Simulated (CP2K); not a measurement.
# Inner-shell spectrum of 2-methylpyrrole, part 2 of 2

Aim: the absorption lines of gas-phase 2-methylpyrrole (C K edge), atom by atom, and how they depend on functional, basis and the core-level correction.

CP2K 2026.2; core excitations of 2-methylpyrrole by linear-response TDDFT with core-valence separation.

So far. Step 2 (Geometry): The optimisation converged. Bond lengths (Å): C1–C2 1.494, C2–C3 1.387, C2–N6 1.382, C3–C4 1.427, C4–C5 1.382, C5–N6 1.383, C–H 1.084 to 1.101, N–H 1.013.

## Step 4: GW2X correction, C K edge

Level of this step: core excitations by linear-response TDDFT with core-valence separation, all-electron GAPW, PBEh(45%), GW2X correction of the core level (CP2K).

Changed: GW2X switched on. The orbitals of the earlier run with this functional and basis are copied in, so most of the SCF is skipped.

Contents of run.inp:

```
&GLOBAL
  PROJECT mol
  RUN_TYPE ENERGY
  PRINT_LEVEL LOW
  PREFERRED_DIAG_LIBRARY SCALAPACK
&END GLOBAL
&FORCE_EVAL
  &DFT
    BASIS_SET_FILE_NAME EMSL_BASIS_SETS
    POTENTIAL_FILE_NAME POTENTIAL
    AUTO_BASIS RI_XAS MEDIUM
    CHARGE 0
    &MGRID
      CUTOFF 300
      REL_CUTOFF 50
      NGRIDS 5
    &END MGRID
    &QS
      METHOD GAPW
    &END QS
    &POISSON
      PERIODIC NONE
      PSOLVER WAVELET
    &END POISSON
    &SCF
      SCF_GUESS RESTART
      EPS_SCF 1.0E-07
      MAX_SCF 60
    &END SCF
    &XC
      &XC_FUNCTIONAL
        &HYB_GGA_XC_PBEH
          _BETA 0.45
        &END HYB_GGA_XC_PBEH
      &END XC_FUNCTIONAL
      &HF
        FRACTION 0.45
        &MEMORY
          MAX_MEMORY 4800
        &END MEMORY
      &END HF
    &END XC
    &XAS_TDP
      &DONOR_STATES
        DEFINE_EXCITED BY_INDEX
        ATOM_LIST 1 2 3 4 5
        STATE_TYPES 1s 1s 1s 1s 1s
        N_SEARCH 6
        LOCALIZE
      &END DONOR_STATES
      TAMM_DANCOFF T
      N_EXCITED 30
      GRID C 150 200
      &KERNEL
        RI_REGION 3
        &XC_FUNCTIONAL
          &HYB_GGA_XC_PBEH
            _BETA 0.45
          &END HYB_GGA_XC_PBEH
        &END XC_FUNCTIONAL
        &EXACT_EXCHANGE
          FRACTION 0.45
        &END EXACT_EXCHANGE
      &END KERNEL
      &GW2X
      &END GW2X
    &END XAS_TDP
    &LOCALIZE
    &END LOCALIZE
  &END DFT
  &SUBSYS
    &CELL
      ABC 13 13 13
      PERIODIC NONE
    &END CELL
    &TOPOLOGY
      &CENTER_COORDINATES
      &END CENTER_COORDINATES
    &END TOPOLOGY
    &COORD
      C     1.651343   -0.481259    0.895840
      C     0.405330   -0.137476    0.147331
      C     0.040272   -0.363052   -1.171511
      C    -1.269558    0.169738   -1.366131
      C    -1.678539    0.710357   -0.161777
      N    -0.654493    0.516427    0.746558
      H     2.163678    0.412102    1.286147
      H     2.352001   -0.998689    0.229907
      H     1.453316   -1.148097    1.749844
      H     0.655884   -0.863988   -1.911644
      H    -1.847368    0.161019   -2.284156
      H    -2.595913    1.210894    0.124824
      H    -0.675951    0.812023    1.714767
    &END COORD
    &KIND C
      BASIS_SET aug-cc-pVDZ
      POTENTIAL ALL
    &END KIND
    &KIND N
      BASIS_SET aug-cc-pVDZ
      POTENTIAL ALL
    &END KIND
    &KIND H
      BASIS_SET aug-cc-pVDZ
      POTENTIAL ALL
    &END KIND
  &END SUBSYS
&END FORCE_EVAL
```

Started as:

```sh
$ OMP_NUM_THREADS=2 cp2k.psmp -i run.inp -o run.out
```

Numbers of over 12 decimals in the logs are rounded to 6 here.

Log:

```text
 [... SCF ...]
 Total energy:                                              -249.250691
 [...]
  # Start of calculations for donor state of type 1s for atom   3 of kind C
    The following localized MO(s) have been associated with the donor state(s)
    based on the overlap with the components of a minimal STO basis:
                                             Spin   MO index     overlap(sum)
                                                1          6          0.97784
    The next best overlap for spin 1 is 0.00000 for MO with index    1
    Mulliken population analysis retricted to the associated MO(s) yields:
                                                  Spin  MO index     charge
                                                     1         6      0.976
    - GW2X correction for donor MO with spin  1 and MO index    6:
                             iteration                convergence (eV)
                                     1                       11.310787
                                     2                        1.999056
                                     3                        0.025272
                                     4                        0.000004
      Final GW2X shift for this donor MO (eV):   5.766061
    Calculations done:
    First singlet XAS excitation energy (eV):                288.094437
    Ionization potentials for XPS (GW2X):                    291.007929
  # Start of calculations for donor state of type 1s for atom   4 of kind C
    The following localized MO(s) have been associated with the donor state(s)
    based on the overlap with the components of a minimal STO basis:
                                             Spin   MO index     overlap(sum)
                                                1          5          0.98078
    The next best overlap for spin 1 is 0.00000 for MO with index    1
    Mulliken population analysis retricted to the associated MO(s) yields:
                                                  Spin  MO index     charge
                                                     1         5      0.979
    - GW2X correction for donor MO with spin  1 and MO index    5:
                             iteration                convergence (eV)
[...]
Final GW2X shift for this donor MO (eV):   5.803722
    Calculations done:
    First singlet XAS excitation energy (eV):                288.008977
    Ionization potentials for XPS (GW2X):                    291.118617
  # Computing the RI 3-center Exchange integrals for batch    2(/   3) of 1 atoms of kind: C
  # Start of calculations for donor state of type 1s for atom   5 of kind C
    The following localized MO(s) have been associated with the donor state(s)
    based on the overlap with the components of a minimal STO basis:
                                             Spin   MO index     overlap(sum)
[...]
The next best overlap for spin 1 is 0.00000 for MO with index    1
    Mulliken population analysis retricted to the associated MO(s) yields:
                                                  Spin  MO index     charge
[...]
- GW2X correction for donor MO with spin  1 and MO index    3:
                             iteration                convergence (eV)
[...]
Final GW2X shift for this donor MO (eV):   5.651864
    Calculations done:
    First singlet XAS excitation energy (eV):                288.318425
    Ionization potentials for XPS (GW2X):                    291.958835
  # Computing the RI 3-center Exchange integrals for batch    3(/   3) of 2 atoms of kind: C
  # Start of calculations for donor state of type 1s for atom   1 of kind C
    The following localized MO(s) have been associated with the donor state(s)
    based on the overlap with the components of a minimal STO basis:
                                             Spin   MO index     overlap(sum)
[...]
The next best overlap for spin 1 is 0.00000 for MO with index    1
    Mulliken population analysis retricted to the associated MO(s) yields:
                                                  Spin  MO index     charge
[...]
- GW2X correction for donor MO with spin  1 and MO index    4:
                             iteration                convergence (eV)
[...]
Final GW2X shift for this donor MO (eV):   6.348384
    Calculations done:
    First singlet XAS excitation energy (eV):                290.172885
    Ionization potentials for XPS (GW2X):                    292.302175
  # Start of calculations for donor state of type 1s for atom   2 of kind C
    The following localized MO(s) have been associated with the donor state(s)
    based on the overlap with the components of a minimal STO basis:
                                             Spin   MO index     overlap(sum)
                                                1          2          0.98702
    The next best overlap for spin 1 is 0.00000 for MO with index    1
    Mulliken population analysis retricted to the associated MO(s) yields:
                                                  Spin  MO index     charge
                                                     1         2      0.986
    - GW2X correction for donor MO with spin  1 and MO index    2:
                             iteration                convergence (eV)
[...]
3                        0.033448
                                     4                        0.000006
      Final GW2X shift for this donor MO (eV):   5.363946
    Calculations done:
    First singlet XAS excitation energy (eV):                288.205842
    Ionization potentials for XPS (GW2X):                    291.925541
  !===========================================================================!
  !     End of TDDFPT driven X-rays absorption spectroscopy calculations      !
  !===========================================================================!
 ENERGY| Total FORCE_EVAL ( QS ) energy [hartree]           -247.867515
```

Wall time 45 s (2 threads of Arm Neoverse V2, shared host); peak memory 2.2 GiB; 80 s of CPU time.

The closing ENERGY line (-247.868 Ha) differs from the SCF total energy (-249.251 Ha); it is printed after the GW2X step and isn't used here.

Against PBEh(45%) in aug-cc-pVDZ, the leading lines move by +6.35 eV (C1, to 290.61), +5.37 eV (C2, to 288.21), +5.76 eV (C3, to 288.09), +5.81 eV (C4, to 288.01) and +5.65 eV (C5, to 288.32).

| atom | GW2X shift (eV) | core ionisation energy (eV) | leading line (eV) | term value (eV) |
| --- | --- | --- | --- | --- |
| C1 | 6.35 | 292.30 | 290.61 | 1.69 |
| C2 | 5.36 | 291.93 | 288.21 | 3.72 |
| C3 | 5.77 | 291.01 | 288.09 | 2.92 |
| C4 | 5.80 | 291.12 | 288.01 | 3.11 |
| C5 | 5.65 | 291.96 | 288.32 | 3.64 |

## Step 5: Another basis, C K edge

Changed: basis from aug-cc-pVDZ to pc-2.

Contents of run.inp:

```
&GLOBAL
  PROJECT mol
  RUN_TYPE ENERGY
  PRINT_LEVEL LOW
  PREFERRED_DIAG_LIBRARY SCALAPACK
&END GLOBAL
&FORCE_EVAL
  &DFT
    BASIS_SET_FILE_NAME EMSL_BASIS_SETS
    POTENTIAL_FILE_NAME POTENTIAL
    AUTO_BASIS RI_XAS MEDIUM
    CHARGE 0
    &MGRID
      CUTOFF 300
      REL_CUTOFF 50
      NGRIDS 5
    &END MGRID
    &QS
      METHOD GAPW
    &END QS
    &POISSON
      PERIODIC NONE
      PSOLVER WAVELET
    &END POISSON
    &SCF
      SCF_GUESS ATOMIC
      EPS_SCF 1.0E-07
      MAX_SCF 60
    &END SCF
    &XC
      &XC_FUNCTIONAL
        &HYB_GGA_XC_PBEH
          _BETA 0.45
        &END HYB_GGA_XC_PBEH
      &END XC_FUNCTIONAL
      &HF
        FRACTION 0.45
        &MEMORY
          MAX_MEMORY 4800
        &END MEMORY
      &END HF
    &END XC
    &XAS_TDP
      &DONOR_STATES
        DEFINE_EXCITED BY_INDEX
        ATOM_LIST 1 2 3 4 5
        STATE_TYPES 1s 1s 1s 1s 1s
        N_SEARCH 6
        LOCALIZE
      &END DONOR_STATES
      TAMM_DANCOFF T
      N_EXCITED 30
      GRID C 150 200
      &KERNEL
        RI_REGION 3
        &XC_FUNCTIONAL
          &HYB_GGA_XC_PBEH
            _BETA 0.45
          &END HYB_GGA_XC_PBEH
        &END XC_FUNCTIONAL
        &EXACT_EXCHANGE
          FRACTION 0.45
        &END EXACT_EXCHANGE
      &END KERNEL
    &END XAS_TDP
    &LOCALIZE
    &END LOCALIZE
  &END DFT
  &SUBSYS
    &CELL
      ABC 13 13 13
      PERIODIC NONE
    &END CELL
    &TOPOLOGY
      &CENTER_COORDINATES
      &END CENTER_COORDINATES
    &END TOPOLOGY
    &COORD
      C     1.651343   -0.481259    0.895840
      C     0.405330   -0.137476    0.147331
      C     0.040272   -0.363052   -1.171511
      C    -1.269558    0.169738   -1.366131
      C    -1.678539    0.710357   -0.161777
      N    -0.654493    0.516427    0.746558
      H     2.163678    0.412102    1.286147
      H     2.352001   -0.998689    0.229907
      H     1.453316   -1.148097    1.749844
      H     0.655884   -0.863988   -1.911644
      H    -1.847368    0.161019   -2.284156
      H    -2.595913    1.210894    0.124824
      H    -0.675951    0.812023    1.714767
    &END COORD
    &KIND C
      BASIS_SET pc-2
      POTENTIAL ALL
    &END KIND
    &KIND N
      BASIS_SET pc-2
      POTENTIAL ALL
    &END KIND
    &KIND H
      BASIS_SET pc-2
      POTENTIAL ALL
    &END KIND
  &END SUBSYS
&END FORCE_EVAL
```

Log:

```text
 [... SCF ...]
 Total energy:                                              -249.309605
 [...]
  # Start of calculations for donor state of type 1s for atom   3 of kind C
    The following localized MO(s) have been associated with the donor state(s)
    based on the overlap with the components of a minimal STO basis:
                                             Spin   MO index     overlap(sum)
                                                1          6          0.99877
[...]
Mulliken population analysis retricted to the associated MO(s) yields:
                                                  Spin  MO index     charge
                                                     1         2      0.999
    Calculations done:
    First singlet XAS excitation energy (eV):                282.571073
  !===========================================================================!
  !     End of TDDFPT driven X-rays absorption spectroscopy calculations      !
  !===========================================================================!
 ENERGY| Total FORCE_EVAL ( QS ) energy [hartree]           -249.309605
```

Elapsed: 2.3 min, on 2 threads; peak memory 3.7 GiB.

Against PBEh(45%) in aug-cc-pVDZ, the leading lines move by -0.19 eV (C1, to 284.07), -0.27 eV (C2, to 282.57), -0.29 eV (C3, to 282.04), -0.29 eV (C4, to 281.91) and -0.28 eV (C5, to 282.39). The next line of C1 over the strength cut lies 0.62 eV higher, against 0.38.

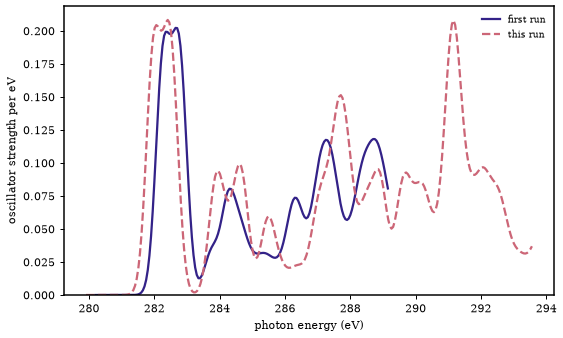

This run beside the first.

## Step 6: Another input, C K edge

In this try the input is made faulty on purpose, to show what that does.

Contents of run.inp:

```
&GLOBAL
  PROJECT mol
  RUN_TYPE ENERGY
  PRINT_LEVEL LOW
  PREFERRED_DIAG_LIBRARY SCALAPACK
&END GLOBAL
&FORCE_EVAL
  &DFT
    BASIS_SET_FILE_NAME EMSL_BASIS_SETS
    POTENTIAL_FILE_NAME POTENTIAL
    AUTO_BASIS RI_XAS MEDIUM
    CHARGE 0
    &MGRID
      CUTOFF 300
      REL_CUTOFF 50
      NGRIDS 5
    &END MGRID
    &QS
      METHOD GAPW
    &END QS
    &POISSON
      PERIODIC NONE
      PSOLVER WAVELET
    &END POISSON
    &SCF
      SCF_GUESS ATOMIC
      EPS_SCF 1.0E-07
      MAX_SCF 60
    &END SCF
    &XC
      &XC_FUNCTIONAL
        &HYB_GGA_XC_PBEH
          _BETA 0.45
        &END HYB_GGA_XC_PBEH
      &END XC_FUNCTIONAL
      &HF
        FRACTION 0.45
        &MEMORY
          MAX_MEMORY 4800
        &END MEMORY
      &END HF
    &END XC
    &XAS_TDP
      &DONOR_STATES
        DEFINE_EXCITED BY_INDEX
        ATOM_LIST 1 2 3 4 5
        STATE_TYPES 1s 1s 1s 1s 1s
        N_SEARCH 6
        LOCALIZE
      &END DONOR_STATES
      TAMM_DANCOFF T
      N_EXCITED 30
      GRID C 150 200
      &KERNEL
        RI_REGION 3
        &XC_FUNCTIONAL
          &HYB_GGA_XC_PBEH
            _BETA 0.45
          &END HYB_GGA_XC_PBEH
        &END XC_FUNCTIONAL
        &EXACT_EXCHANGE
          FRACTION 0.45
        &END EXACT_EXCHANGE
      &END KERNEL
    &END XAS_TDP
    &LOCALIZE
    &END LOCALIZE
  &END DFT
  &SUBSYS
    &CELL
      ABC 7 7 7
      PERIODIC NONE
    &END CELL
    &TOPOLOGY
      &CENTER_COORDINATES
      &END CENTER_COORDINATES
    &END TOPOLOGY
    &COORD
      C     1.651343   -0.481259    0.895840
      C     0.405330   -0.137476    0.147331
      C     0.040272   -0.363052   -1.171511
      C    -1.269558    0.169738   -1.366131
      C    -1.678539    0.710357   -0.161777
      N    -0.654493    0.516427    0.746558
      H     2.163678    0.412102    1.286147
      H     2.352001   -0.998689    0.229907
      H     1.453316   -1.148097    1.749844
      H     0.655884   -0.863988   -1.911644
      H    -1.847368    0.161019   -2.284156
      H    -2.595913    1.210894    0.124824
      H    -0.675951    0.812023    1.714767
    &END COORD
    &KIND C
      BASIS_SET aug-cc-pVDZ
      POTENTIAL ALL
    &END KIND
    &KIND N
      BASIS_SET aug-cc-pVDZ
      POTENTIAL ALL
    &END KIND
    &KIND H
      BASIS_SET aug-cc-pVDZ
      POTENTIAL ALL
    &END KIND
  &END SUBSYS
&END FORCE_EVAL
```

Log:

```text
 [... SCF ...]
 *** WARNING in pw/ps_wavelet_methods.F:234 :: Density non-zero on the ***
 *** edges of the unit cell: wrong results in WAVELET solver           ***
 *** WARNING in pw/ps_wavelet_methods.F:234 :: Density non-zero on the ***
 *** edges of the unit cell: wrong results in WAVELET solver           ***
 *** WARNING in pw/ps_wavelet_methods.F:234 :: Density non-zero on the ***
 *** edges of the unit cell: wrong results in WAVELET solver           ***
 *** WARNING in pw/ps_wavelet_methods.F:234 :: Density non-zero on the ***
[...]
Mulliken population analysis retricted to the associated MO(s) yields:
                                                  Spin  MO index     charge
                                                     1         2      0.986
    Calculations done:
    First singlet XAS excitation energy (eV):                281.344561
  !===========================================================================!
  !     End of TDDFPT driven X-rays absorption spectroscopy calculations      !
  !===========================================================================!
 ENERGY| Total FORCE_EVAL ( QS ) energy [hartree]           -249.252119
[key lines of the parts left out:]
Total energy:                                              -249.252119
```

Wall time 88 s (2 threads); peak memory 1.5 GiB.

The input has a fault: the box is far too small for the diffuse states. Against PBEh(45%) in aug-cc-pVDZ, the leading line moves by +0.02 eV, to 282.35 eV. For C1, C2, C4 and C5 the rule picks another line of the list in the two runs, so no shift is given. The next line of C3 over the strength cut lies 1.59 eV higher, against 1.34.

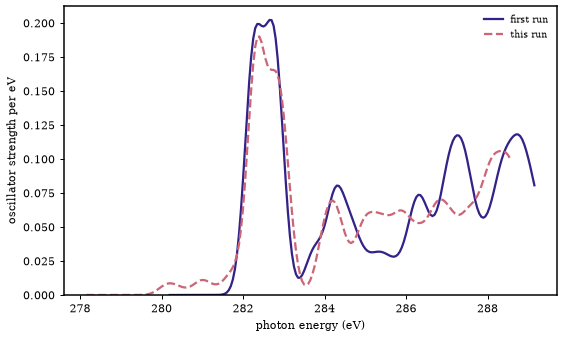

This run beside the first.

## Step 7: The C K edge level by level

| level | exact exchange (%) | C1 (eV) | C2 (eV) | C3 (eV) | C4 (eV) | C5 (eV) |
| --- | --- | --- | --- | --- | --- | --- |
| PBEh(45%) | 45 | 284.26* | 282.84 | 282.33 | 282.20 | 282.67 |
| PBEh(45%) + GW2X | 45 | 290.61* | 288.21 | 288.09 | 288.01 | 288.32 |

Leading lines; a star marks one with a weaker line over the strength cut below it.

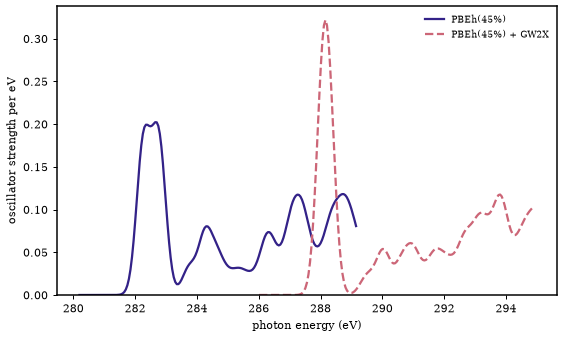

The spectrum at each level.

## Step 8: Summary of results

| Item | Value |
| --- | --- |
| C 1s ionisation energy, PBEh(45%) + GW2X | C1 292.30, C2 291.93, C3 291.01, C4 291.12 and C5 291.96 eV |
| C K edge, leading lines, PBEh(45%) + GW2X | C1 290.61 eV, C2 288.21 eV, C3 288.09 eV, C4 288.01 eV and C5 288.32 eV |

At PBEh(45%) + GW2X the leading lines run from C4 (bonded to 2 C and H) to C1 (bonded to C and 3 H) over 2.60 eV. Not shown: PBE at the C K edge, which gave a spurious low root or one that runs against the share of exact exchange. Lines are vertical, at one geometry, with no vibrational structure. GW2X ionisation energies and lines can be off by 1 to 2 eV either way, and a good line position may hide errors that cancel. These values hold no scalar relativity, about 0.1 eV for C 1s. Rydberg lines, and the discretised continuum above threshold, depend on the basis and the box.

[Banner, clock and machine lines of the logs are left out without a mark of their own.]

[Logs are printed without paths, hosts, clocks, repeated set-up lines and the standing remarks that a program may print on its own settings, such as how far it seeks lower states.]

[Hosts, paths, dates, database ids (printed as entryN), source tags and the programs' standing remarks are cut or masked in the printed files.]
